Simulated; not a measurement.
# Na on Mo(110): the work function

The potential energy of an electron, averaged over planes parallel to the surface, for a clean slab of Mo(110) and one with Na on its upper face (PBE). Zero is each slab's Fermi level.

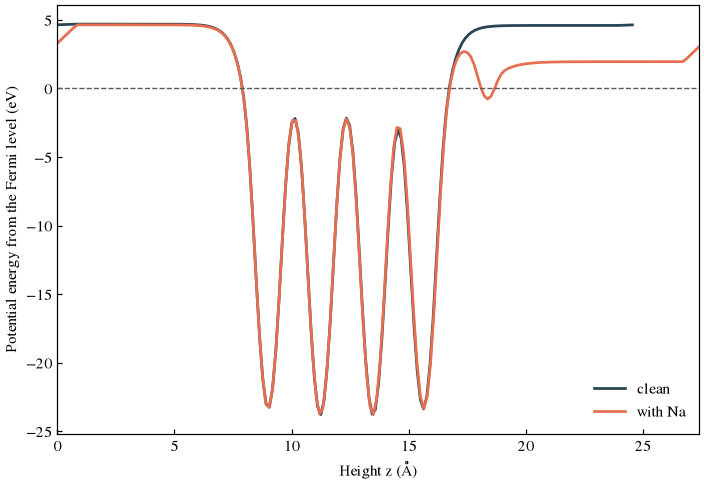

There is one Na atom to 28.1 Å² of surface. Na lowers the work function of the covered face from 4.60 to 1.95 eV; the bare lower face of the same slab stays at 4.64 eV. A drop means that the layer carries a dipole with its positive end outwards, of 0.41 e Å for each adsorbate. The slopes at the cell's edges are the counter-step of the dipole correction.

Values given without a source come from calculations.

Measured cost of the runs behind these results (PBE, cutoff 420 eV), all on 4 threads of Arm Neoverse V2, shared host:

| run | formula | atoms | k-mesh | wall time |
| --- | --- | --- | --- | --- |
| relaxation of atoms | Mo | 4 | 12×12×1 | 22 s |
| relaxation of atoms and DOS | NaMo16 | 17 | 6×6×1 | 5.3 min |
